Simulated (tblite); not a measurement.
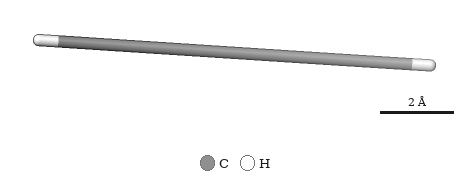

*The structure as given in the input (stick view, seen at a tilt).*

**Run report: C₈H₂, molecular dynamics (part 1 of 2)**

- system: C₈H₂ (1,3,5,7-octatetrayne)
- method: GFN2-xTB Langevin dynamics, gas phase (tblite 0.8.0)

The program's output:
```
t/fs     T/K      E/eV
    0.0   508.5   -486.53087
   25.0   351.5   -486.23115
   50.0   291.9   -486.22755
   75.0   524.3   -486.30627
  100.0   309.5   -486.20182
  125.0   441.4   -486.22388
  150.0   297.7   -485.92100
  175.0   407.3   -485.88211
  200.0   338.2   -485.69459
  225.0   359.9   -485.87398
  250.0   406.4   -485.76218
  275.0   740.3   -485.96501
  300.0   871.0   -486.07182
  325.0   603.1   -486.17148
  350.0   683.7   -486.05078
  375.0   403.7   -485.94693
  400.0   338.7   -486.08462
  425.0   387.8   -485.98373
  450.0   663.5   -486.22436
  475.0   450.7   -485.74679
  500.0   564.6   -485.70298
  525.0   609.8   -485.71712
  550.0   614.0   -485.71141
  575.0   766.4   -485.90751
  600.0   575.5   -486.15101
  625.0   565.1   -486.02243
  650.0   708.6   -486.08053
  675.0   501.2   -485.88829
  700.0   697.4   -485.88228
  725.0   939.8   -486.12140
  750.0   679.5   -486.02843
  775.0   716.8   -486.11480
  800.0   528.0   -486.04582
  825.0   595.1   -485.84005
  850.0   675.2   -485.88993
  875.0   628.3   -485.99310
  900.0   705.2   -485.88716
  925.0   616.7   -485.81017
  950.0   960.1   -486.15057
  975.0   805.7   -485.76551
 1000.0   769.6   -485.74416
```

Trajectory as extended XYZ (Å, eV, eV/Å), 41 frames, from step=0 to step=40:
```
10
Properties=species:S:1:pos:R:3:forces:R:3 step=0 time_fs=0.0 energy=-486.53087 temperature=508.5
C     4.3870   -0.7160    0.2063   -0.0005  -0.0007   0.0015
C     3.1952   -0.5206    0.2202   -0.0004  -0.0003  -0.0001
C     1.8654   -0.3029    0.2358    0.0022  -0.0009   0.0007
C     0.6612   -0.1068    0.2513    0.0041  -0.0003  -0.0006
C    -0.6596    0.1088    0.2677    0.0068  -0.0008   0.0004
C    -1.8637    0.3052    0.2836    0.0033   0.0008  -0.0022
C    -3.1932    0.5225    0.3002   -0.0019  -0.0018   0.0020
C    -4.3852    0.7161    0.3159   -0.0018   0.0008   0.0008
H     5.4213   -0.8862    0.1954   -0.0065   0.0020  -0.0013
H    -5.4194    0.8846    0.3299   -0.0053   0.0012  -0.0011
10
Properties=species:S:1:pos:R:3:forces:R:3 step=1 time_fs=25.0 energy=-486.23115 temperature=351.5
C     4.3650   -0.7457    0.1744   -1.1301  -0.0195  -0.2670
C     3.1552   -0.5982    0.1327   -0.4634   0.8510   0.5324
C     1.8275   -0.1994    0.2788    2.2258  -1.0013  -0.2872
C     0.6217   -0.0951    0.3916   -0.3256  -0.1030  -0.0792
C    -0.7058    0.0342    0.3651   -0.6148   0.2828  -0.0982
C    -1.9196    0.2022    0.2700    2.3059  -0.4376   0.0505
C    -3.2023    0.4039    0.0885   -3.8272   1.2001   0.8255
C    -4.3614    0.7807    0.3133    1.4332  -0.6391  -0.9189
H     5.3713   -1.0265    0.0410   -0.1547   0.0410   0.0794
H    -5.3874    1.0294    0.1630    0.5507  -0.1745   0.1628
10
Properties=species:S:1:pos:R:3:forces:R:3 step=2 time_fs=50.0 energy=-486.22755 temperature=291.9
C     4.2276   -0.8551    0.0847    1.5992  -0.1249   0.0160
C     3.1041   -0.4495    0.2118   -0.8252  -0.1646  -0.0763
C     1.7668   -0.2887    0.2319   -0.2461   0.1408   0.4621
C     0.5767   -0.1928    0.5096    1.3071   0.0060  -0.3667
C    -0.7206    0.0372    0.4469   -2.0608  -0.1002  -0.2331
C    -1.9391    0.0616    0.2843   -0.3981   0.5554  -0.2000
C    -3.2769    0.3852    0.1450    4.7426  -1.4045   0.5515
C    -4.3878    0.7684    0.1026   -3.9239   1.0144   0.3656
H     5.2817   -1.0161    0.0817   -0.6107   0.0581  -0.0460
H    -5.4103    0.9774    0.3049    0.4158   0.0197  -0.4732
10
Properties=species:S:1:pos:R:3:forces:R:3 step=3 time_fs=75.0 energy=-486.30627 temperature=524.3
C     4.1014   -0.8766    0.0019    1.5424  -0.2627  -0.2770
C     2.9926   -0.4398    0.0748   -1.8961   0.2449   0.3781
C     1.6687   -0.2662    0.2635   -1.7989   0.3033   0.2584
C     0.4462   -0.1333    0.4424    3.2112  -0.3847  -0.4711
C    -0.8567    0.0166    0.4281    0.2130  -0.0193   0.1641
C    -2.0586    0.1268    0.3796   -1.8656   0.4114   0.0105
C    -3.3618    0.4364    0.2095   -2.1490   0.5933  -0.6826
C    -4.5216    0.7703   -0.0520    2.5228  -0.7468   0.3943
H     5.1125   -1.0236   -0.1999    0.3366  -0.1385   0.0241
H    -5.4645    1.0479   -0.4113   -0.1163  -0.0009   0.2012
10
Properties=species:S:1:pos:R:3:forces:R:3 step=4 time_fs=100.0 energy=-486.20182 temperature=309.5
C     4.1003   -0.7614   -0.1309    1.1308  -0.6833  -0.2011
C     2.9241   -0.5469    0.0245   -0.7663   0.3527   0.4781
C     1.6204   -0.2097    0.2975    3.9613  -0.6131  -0.6536
C     0.4296   -0.1860    0.3168   -3.7279   0.6367   0.3372
C    -0.8965    0.0815    0.3685   -1.5126  -0.0018   0.3855
C    -2.1198    0.2562    0.5135    1.4066  -0.5251  -1.1133
C    -3.4372    0.3573    0.1628    0.4351   0.4953   0.4143
C    -4.5516    0.6795   -0.1853   -0.0608  -0.2598   0.3472
H     5.0984   -1.1517   -0.3061   -1.1225   0.6087   0.1587
H    -5.5891    0.7862   -0.3446    0.2562  -0.0104  -0.1529
10
Properties=species:S:1:pos:R:3:forces:R:3 step=5 time_fs=125.0 energy=-486.22388 temperature=441.4
C     4.0347   -0.7260   -0.2679   -0.7348   0.0947   0.3116
C     2.9207   -0.4890    0.0915   -1.6859   0.2429   0.0597
C     1.5994   -0.2837    0.2223   -1.5003   0.0581   0.4927
C     0.3690   -0.1820    0.3366    3.5267  -0.3457  -0.1119
C    -0.9033    0.0689    0.3328   -1.9605   0.1840   0.0981
C    -2.1242    0.1755    0.3582    0.9484   0.1338   0.0616
C    -3.3939    0.4678    0.1227   -1.5854   0.0160  -0.3652
C    -4.5630    0.6179   -0.1748    0.5749  -0.1513   0.0150
H     4.9442   -0.8370   -0.6490    2.5467  -0.3786  -0.7187
H    -5.5301    0.7126   -0.5626   -0.1296   0.1461   0.1570
10
Properties=species:S:1:pos:R:3:forces:R:3 step=6 time_fs=150.0 energy=-485.92100 temperature=297.7
C     4.0686   -0.6595   -0.3806    1.7345  -0.5453   1.6011
C     2.9505   -0.4650    0.1021    2.7205  -0.6796  -0.9729
C     1.6465   -0.3862    0.2084   -4.1452   1.0792   0.7900
C     0.4417   -0.1293    0.4640    1.8029  -0.5657  -1.0670
C    -0.8870    0.0409    0.3141    0.7649  -0.1857   0.4165
C    -2.1012    0.1624    0.2573    0.0509   0.0665  -0.0492
C    -3.3990    0.4727    0.0958    0.0692  -0.1772  -0.1774
C    -4.5571    0.6218   -0.2246   -1.1198   1.0147   0.3990
H     5.1919   -0.9164   -0.2325   -2.7770   0.7959  -0.7121
H    -5.5265    1.1081   -0.2161    0.8990  -0.8029  -0.2278
10
Properties=species:S:1:pos:R:3:forces:R:3 step=7 time_fs=175.0 energy=-485.88211 temperature=407.3
C     4.1575   -0.6646   -0.2317   -2.9260  -0.1312   1.4884
C     3.0025   -0.5646    0.0821   -1.3426   0.3746   0.0522
C     1.6730   -0.3626    0.2992    3.3396  -0.7181   0.0234
C     0.4931   -0.2154    0.3598   -3.9793   0.5636   0.3927
C    -0.8558   -0.0165    0.4405   -0.2700   0.1271  -0.5499
C    -2.0512    0.2161    0.2404    1.0297  -0.3417   0.5316
C    -3.3937    0.3208    0.0936    0.7105   0.5291  -0.1632
C    -4.4828    0.7736   -0.2038    1.1396  -0.7587   0.2698
H     4.9770   -0.5695   -0.7366    3.8569   0.0708  -1.7559
H    -5.4066    0.5278   -0.5577   -1.5584   0.2847  -0.2892
10
Properties=species:S:1:pos:R:3:forces:R:3 step=8 time_fs=200.0 energy=-485.69459 temperature=338.2
C     4.1262   -0.6208   -0.1497    3.2934  -1.0685   0.3935
C     2.9522   -0.4766    0.0771    0.1734  -0.5926   0.7284
C     1.6873   -0.4991    0.5257   -1.0050   0.7049  -1.1204
C     0.4792   -0.3294    0.3478   -0.0461   0.2388   0.8001
C    -0.8324   -0.0668    0.4752    1.0381  -0.5453  -0.1846
C    -2.0230    0.1109    0.3035   -0.4951  -0.1883  -0.3533
C    -3.2934    0.3985    0.0082   -2.7008   1.1617  -0.3904
C    -4.4406    0.7506   -0.2909    0.1104   1.0698   0.5172
H     5.2325   -0.9292   -0.1083   -2.6043   1.0470  -0.5271
H    -5.4024    1.3703   -0.4106    2.2359  -1.8276   0.1366
10
Properties=species:S:1:pos:R:3:forces:R:3 step=9 time_fs=225.0 energy=-485.87398 temperature=359.9
C     4.2586   -0.4875   -0.0282   -5.5802  -0.4252   2.4898
C     3.0789   -0.5526    0.3081    0.6539   0.1827  -0.3098
C     1.7375   -0.5144    0.5859    0.3049   0.0679  -0.3538
C     0.5174   -0.3900    0.5147   -0.6123   0.2129  -0.1043
C    -0.8175   -0.1238    0.3921   -0.0889  -0.1145  -0.0794
C    -2.0174    0.0796    0.1685    2.8601  -0.1489   0.6883
C    -3.2495    0.5033   -0.0758    1.7433  -0.7236   0.3130
C    -4.3931    0.7350   -0.2773    0.2068   0.1048   0.3706
H     5.0589   -0.4040   -0.5617    3.7928   0.2670  -1.9790
H    -5.2962    0.7977   -0.6506   -3.2802   0.5769  -1.0354
10
Properties=species:S:1:pos:R:3:forces:R:3 step=10 time_fs=250.0 energy=-485.76218 temperature=406.4
C     4.1602   -0.2560    0.0256    7.8908   1.1708  -2.3022
C     3.1421   -0.5545    0.5151   -4.2130  -0.7994   1.4248
C     1.7982   -0.5007    0.5676   -1.2679  -0.3008   0.5179
C     0.5771   -0.4877    0.6688   -0.5612   0.6362  -0.6991
C    -0.7354   -0.1853    0.4001    2.1326  -0.6357   0.6407
C    -1.8281    0.2314    0.0913   -0.8138  -0.2836  -0.0759
C    -3.1459    0.4199   -0.1070   -0.4755   0.4675  -0.2529
C    -4.2956    0.6702   -0.3953   -1.8211   0.7769   0.5009
H     5.3028   -0.1757   -0.1912   -2.9545  -0.1944   0.5522
H    -5.3676    1.0017   -0.3552    2.0835  -0.8375  -0.3064
10
Properties=species:S:1:pos:R:3:forces:R:3 step=11 time_fs=275.0 energy=-485.96501 temperature=740.3
C     4.3148   -0.1667    0.2048   -3.1271  -0.2034   0.4889
C     3.1460   -0.3918    0.4314    2.2716   0.1599  -0.2623
C     1.8523   -0.4308    0.5898   -1.6088  -0.1154   0.1802
C     0.6409   -0.5167    0.5873   -2.1432   0.4676   0.2176
C    -0.7082   -0.2821    0.5572   -0.8155   0.9523  -1.6131
C    -1.7549    0.1954    0.0534    2.5157  -1.1492   1.1897
C    -3.0220    0.4641   -0.2915   -0.9027  -0.2170   0.5394
C    -4.2346    0.5585   -0.3027    0.7455  -0.1752  -0.2582
H     5.2878   -0.2210    0.1046    3.3837   0.0248  -0.4208
H    -5.2500    0.5077   -0.5292   -0.3191   0.2555  -0.0614
10
Properties=species:S:1:pos:R:3:forces:R:3 step=12 time_fs=300.0 energy=-486.07182 temperature=871.0
C     4.3953   -0.3517    0.3995    4.7120   0.7963  -0.6502
C     3.2100   -0.3418    0.3978   -2.1524   0.0186   0.2280
C     1.8770   -0.3879    0.5240   -1.3396  -0.0733   0.1134
C     0.6536   -0.3423    0.6041   -0.0787  -0.2584  -0.1916
C    -0.7013   -0.2870    0.4826    1.7605   0.1557  -0.0213
C    -1.7957   -0.0407    0.0178   -0.0176   0.2044   0.1100
C    -3.0331    0.3635   -0.2973    1.2127  -0.6820   0.3959
C    -4.2248    0.3810   -0.3905   -2.1379   0.9653  -0.7017
H     5.4698   -0.1065    0.2001   -1.9888  -0.7136   0.5018
H    -5.1307    0.8421   -0.6920    0.0298  -0.4130   0.2156
10
Properties=species:S:1:pos:R:3:forces:R:3 step=13 time_fs=325.0 energy=-486.17148 temperature=603.1
C     4.4331   -0.5053    0.4543   -1.1989  -0.2892   0.4921
C     3.2189   -0.3260    0.5452    2.7587  -0.8225  -0.1339
C     1.9058   -0.3730    0.4354   -3.0862   0.6823   0.5010
C     0.6725   -0.2951    0.6191    1.0153  -0.1221  -1.1556
C    -0.6413   -0.2396    0.2984    0.3915  -0.1369   0.3693
C    -1.8374   -0.1951    0.0262    1.6577   0.0417   0.5679
C    -3.1170    0.0191   -0.2205   -1.7898   0.3599  -0.6431
C    -4.2490    0.3301   -0.5434    0.6810  -0.4907   0.2674
H     5.4031   -0.8994    0.6354   -0.2612   0.5935  -0.2364
H    -5.2692    0.3901   -0.7567   -0.1681   0.1839  -0.0287
10
Properties=species:S:1:pos:R:3:forces:R:3 step=14 time_fs=350.0 energy=-486.05078 temperature=683.7
C     4.3636   -0.6605    0.5780    0.0455   0.6411  -0.6415
C     3.1663   -0.4535    0.5998    1.0357   0.3848  -0.1688
C     1.8623   -0.1428    0.5179    1.9081  -0.5685   0.4778
C     0.6815   -0.3302    0.4190   -4.5091   0.1908  -0.8631
C    -0.6711   -0.2322    0.1342   -0.3901  -0.4651   0.4070
C    -1.9037   -0.3316   -0.0070    3.0522  -0.0006   0.5069
C    -3.2059   -0.2472   -0.2654   -1.4448   0.6776  -0.6863
C    -4.3268    0.0530   -0.6381    1.3612  -0.3270   0.4524
H     5.3668   -0.5558    0.2319   -0.3908  -0.4935   0.6088
H    -5.2637    0.3573   -0.9486   -0.6678  -0.0397  -0.0931
10
Properties=species:S:1:pos:R:3:forces:R:3 step=15 time_fs=375.0 energy=-485.94693 temperature=403.7
C     4.2992   -0.6448    0.6418    1.6314  -1.4035   0.2856
C     3.1051   -0.4945    0.5360    0.5767   0.0253   0.2993
C     1.8133   -0.2558    0.6065   -5.4868   0.4585  -2.2859
C     0.6134   -0.2105    0.1424    2.3823  -0.5882   2.2131
C    -0.7477   -0.3157    0.1302    1.2516   0.2114  -0.2567
C    -1.9535   -0.4698   -0.0452    1.3182   0.4378  -0.0830
C    -3.2376   -0.3491   -0.3657   -0.9744  -0.2056   0.1024
C    -4.4207   -0.2699   -0.6040   -0.5714  -0.0594  -0.0552
H     5.1925   -1.2544    0.7411   -0.6837   1.0784  -0.2458
H    -5.4628   -0.2176   -0.8071    0.5562   0.0454   0.0262
10
Properties=species:S:1:pos:R:3:forces:R:3 step=16 time_fs=400.0 energy=-486.08462 temperature=338.7
C     4.1818   -0.7336    0.6597    0.7764   0.8524   0.0689
C     3.0170   -0.4017    0.6218    0.9915  -0.2591  -0.3764
C     1.7232   -0.3857    0.3507    0.4367  -0.1200   0.4407
C     0.5465   -0.1915    0.1851   -2.8697  -0.3534   0.1831
C    -0.8043   -0.3395    0.1666   -0.2159   0.3858  -0.9514
C    -1.9924   -0.3923   -0.1623    2.9985   0.2293   0.7459
C    -3.2876   -0.4077   -0.3826    1.9605   0.0341   0.3751
C    -4.4513   -0.5037   -0.5285   -2.9952  -0.1550  -0.5035
H     5.2026   -0.4619    0.7246   -0.0861  -0.5647   0.1482
H    -5.4440   -0.4668   -0.7851   -0.9966  -0.0493  -0.1306
10
Properties=species:S:1:pos:R:3:forces:R:3 step=17 time_fs=425.0 energy=-485.98373 temperature=387.8
C     4.3019   -0.7089    0.7800    0.7514  -0.4332   0.2433
C     3.1746   -0.4897    0.4476   -3.3003   0.1734   0.0079
C     1.7858   -0.3610    0.3188   -0.5434  -0.0612   0.3822
C     0.5474   -0.3739    0.4524   -0.0785   0.2016  -1.6129
C    -0.8228   -0.3512    0.1283    0.6808   0.1191   0.3280
C    -2.0167   -0.2816   -0.2059    1.8104  -0.3359   1.2675
C    -3.3624   -0.4239   -0.2195   -1.0952   0.0043  -1.1843
C    -4.5293   -0.5295   -0.5764    0.3339  -0.1758   0.5310
H     5.2255   -1.1067    1.0528    0.4425   0.2230  -0.0875
H    -5.5853   -0.7334   -0.6619    0.9984   0.2845   0.1249
10
Properties=species:S:1:pos:R:3:forces:R:3 step=18 time_fs=450.0 energy=-486.22436 temperature=663.5
C     4.2538   -0.6635    0.7312   -0.3675   0.4779  -0.1650
C     3.0564   -0.6048    0.5272    3.0296   0.1877   0.4845
C     1.7661   -0.4577    0.4223   -0.0209  -0.3505   0.0002
C     0.5861   -0.4546    0.2171   -3.0307  -0.1921  -0.2586
C    -0.7591   -0.4843    0.0926    0.9206   0.4522   0.0690
C    -1.9543   -0.2936    0.0044   -1.6156   0.0064  -0.5084
C    -3.3025   -0.2614   -0.2826    1.7505  -0.3492   0.4709
C    -4.4389   -0.5333   -0.5669   -0.2366   0.3367   0.0163
H     5.2750   -0.4334    0.8212    0.0227  -0.4279   0.0202
H    -5.4516   -0.4547   -0.7838   -0.4521  -0.1413  -0.1291
10
Properties=species:S:1:pos:R:3:forces:R:3 step=19 time_fs=475.0 energy=-485.74679 temperature=450.7
C     4.2078   -0.4386    0.5992    0.3779  -1.0626   0.6215
C     3.0197   -0.6480    0.7757    0.0290  -0.1134  -1.2173
C     1.7255   -0.7079    0.4087   -1.4099   0.5745  -0.1607
C     0.5660   -0.6215   -0.0233    0.4060   0.3373   1.5652
C    -0.7703   -0.4112    0.0189    0.1172  -0.2836  -0.2593
C    -1.9871   -0.2626    0.1682    2.3803  -0.1932  -0.7266
C    -3.2233   -0.3221   -0.3061    0.4702   0.2610   0.7694
C    -4.3876   -0.5191   -0.4579   -2.7767  -0.4049  -0.6877
H     5.1889   -0.8165    0.7546   -0.0457   0.7339  -0.0397
H    -5.3786   -0.6921   -0.8025    0.4516   0.1509   0.1350
10
Properties=species:S:1:pos:R:3:forces:R:3 step=20 time_fs=500.0 energy=-485.70298 temperature=564.6
C     4.2890   -0.4367    0.7694   -0.2430   0.1146   0.0255
C     3.1303   -0.6814    0.5862   -3.8562  -0.2540  -0.1932
C     1.7341   -0.7922    0.4357    0.6280   0.0535  -0.4429
C     0.5230   -0.6992    0.2017    0.5632   0.4735  -0.4239
C    -0.7918   -0.4719   -0.1301    0.5926  -0.4912   1.4488
C    -2.0069   -0.3588    0.0668    3.0273  -0.4154   0.0600
C    -3.3083   -0.4750   -0.0080   -3.2512   0.2689  -1.5174
C    -4.4365   -0.5021   -0.4906    2.7422   0.1170   1.1918
H     5.0377    0.2310    0.9465    1.5605   0.2634   0.1713
H    -5.4069   -0.4982   -0.7663   -1.7635  -0.1304  -0.3200
10
Properties=species:S:1:pos:R:3:forces:R:3 step=21 time_fs=525.0 energy=-485.71712 temperature=609.8
C     4.1465   -0.3945    0.8821   -0.3586  -0.7870  -0.9363
C     3.0414   -0.5813    0.3818    3.4188   0.2786   1.3643
C     1.7611   -0.8025    0.3474   -2.5083   0.4969  -0.4390
C     0.5642   -0.5484    0.2793   -1.1793  -1.1533  -0.5043
C    -0.7710   -0.7778    0.1434    2.3517   0.6079   0.5057
C    -1.9591   -0.6436   -0.0077   -1.9515   0.3855   0.6552
C    -3.3127   -0.4967    0.0899    1.6187  -0.4995  -0.8164
C    -4.4038   -0.4645   -0.4135   -3.9165   0.4311  -0.1570
H     5.1807   -0.5917    0.9322    0.0310   0.5007   0.1482
H    -5.5351   -0.3445   -0.4929    2.4939  -0.2608   0.1796
```

Time and hardware: the tblite run behind this (10 atoms in its input) took 25 s of wall time on one thread of Intel Xeon at 2.5 GHz, with a peak memory of 0.18 GiB. The host was shared with other jobs, which can slow a run.
